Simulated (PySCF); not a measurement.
C$_{2}$H$_{3}$F$_{3}$ (SMILES FCC(F)F)

| atom | x (Å) | y (Å) | z (Å) |
| --- | --- | --- | --- |
| F | -1.1958 | -1.2787 | 0.3381 |
| C | -0.7806 | -0.0370 | -0.0459 |
| C | 0.7422 | 0.0531 | 0.0582 |
| F | 1.3358 | -0.2437 | -1.1177 |
| F | 1.1093 | 1.3199 | 0.3588 |
| H | -1.2370 | 0.6917 | 0.6314 |
| H | -1.1101 | 0.1252 | -1.0767 |
| H | 1.1454 | -0.6211 | 0.8293 |

Geometry: GFN2-xTB.

Method: WP04/pcSseg-1, SCF density, in a tetrahydrofuran solvent model, non-relativistic in PySCF.

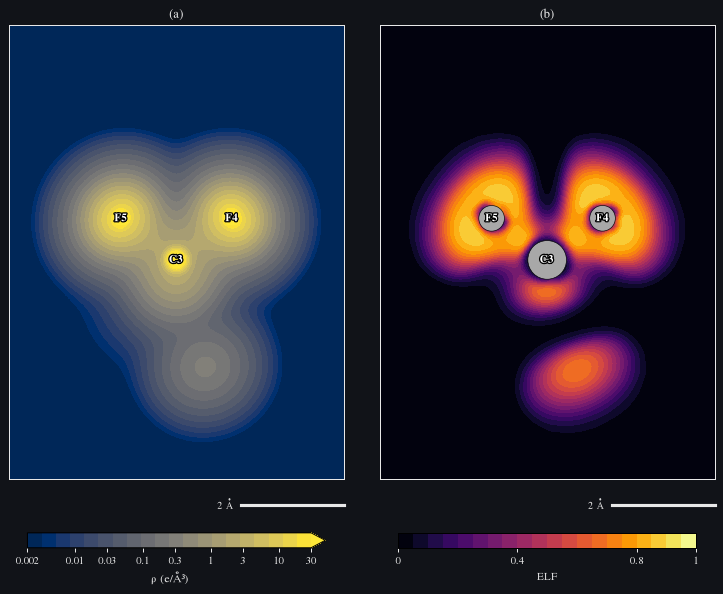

Figure 1. (a) electron density; (b) electron localisation function on the plane of atoms F4, C3 and F5. Grey discs cover the atomic cores in the ELF map.

What do the fields say about this system?

Answer. Atoms in the plane: C and F. C–F (1.35 Å): the density is about 2.3 e/Å³ at the midpoint, with its minimum of 1.8 e/Å³ about 0.5 Å from C; the ELF peaks at about 0.85 between the atoms (a shared but strongly polarised pair). The ELF also peaks beside F5 and F4, away from the bonds: lone-pair regions.

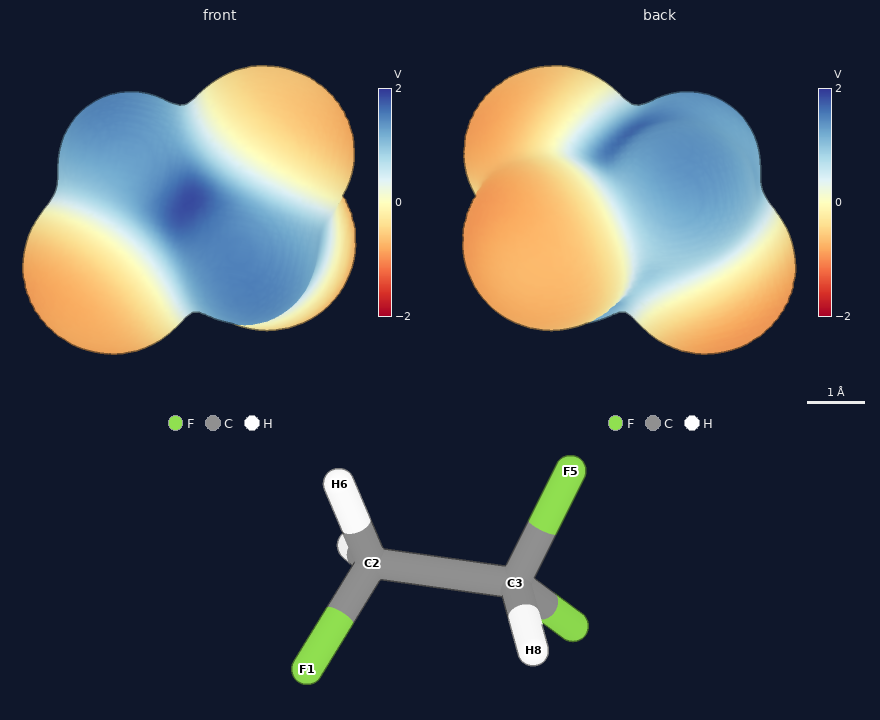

Figure 2. The electrostatic potential painted on the density surface at 0.002 e/bohr³, seen from the front and from behind; the colour scale runs from red (negative) to blue (positive). The bare structure is drawn below in the same view.

Describe the electrostatic potential map.

Answer. The most negative region (about −0.9 V) lies over F1, F4 and F5, the most positive (about +1.8 V) over C2 and C3.

The WP04/pcSseg-1 NMR shielding run behind this (8 atoms in its input) took 6.6 s of wall time on one thread of Intel Xeon 6975P-C, with a peak memory of 0.47 GiB. The host was shared, so the time is rough.
